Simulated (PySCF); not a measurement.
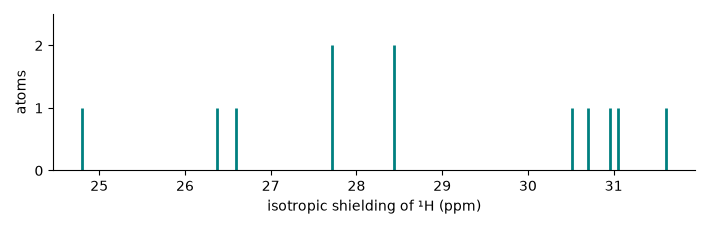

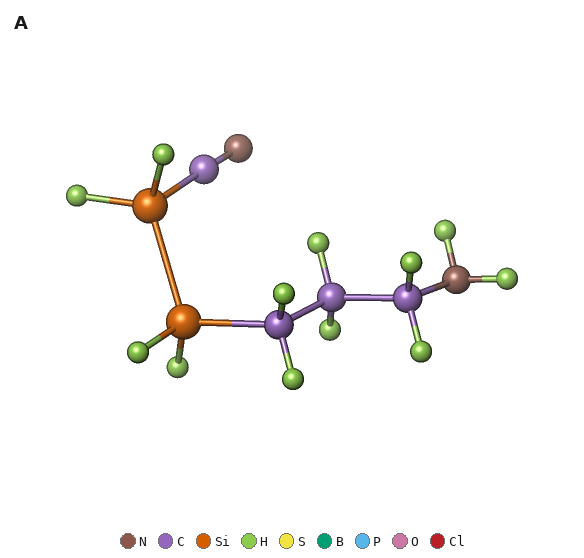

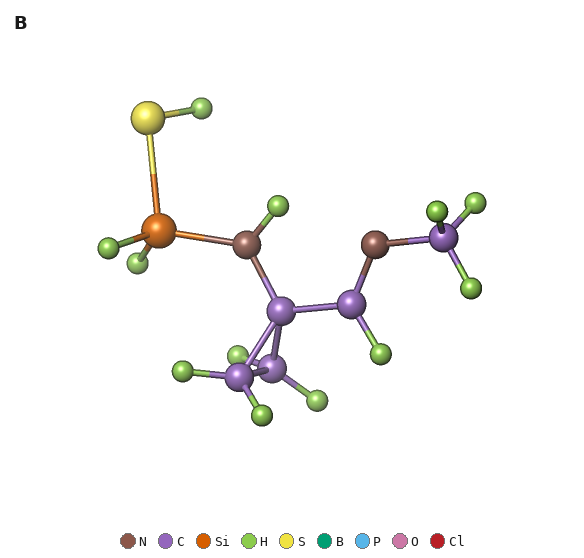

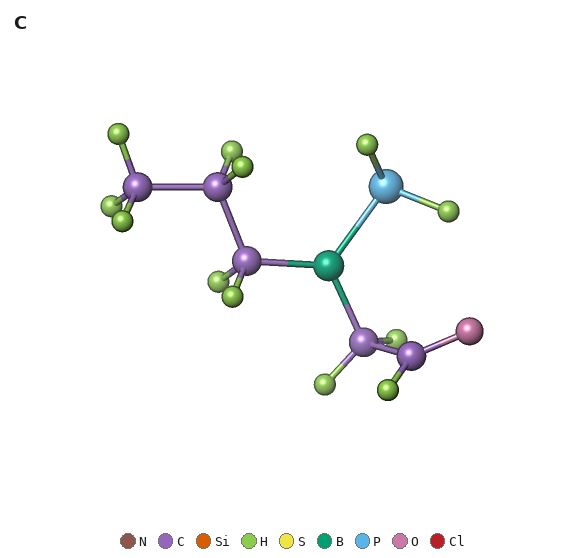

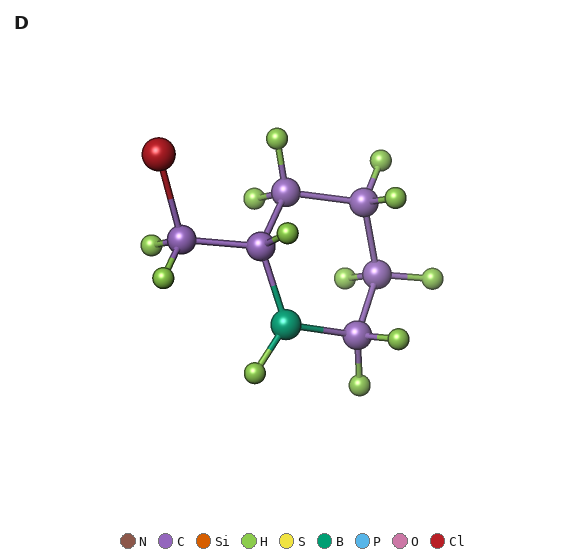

The sticks are computed shieldings of one of the molecules, for one fixed geometry (GFN2-xTB) with near-equal lines merged to their mean. Low shielding means a high chemical shift. Method: GIAO PBE0/pcSseg-1 NMR shielding, non-relativistic, gas phase (PySCF 2.14.0).

> Match the spectrum to a structure.

B, `C/N=C/C1(N[SiH2]S)CC1`. Its 12 H atoms give lines at 24.80, 26.38, 26.59, 27.72 (2 atoms), 28.44 (2 atoms), 30.52, 30.70, 30.95, 31.05, 31.61 ppm.

The geometry is semi-empirical. Around B, P, Si such bond lengths and angles can be off by a tenth of an ångström or more and by several degrees, and values that hang on the shape move with them.

Run times: 4 timed runs behind this (PBE0/pcSseg-1 NMR shielding; inputs of 20 to 21 atoms) took 62 s to 1.7 min of wall time each, on one thread of Arm Neoverse N1. The hosts were shared with other jobs, which can slow a run.
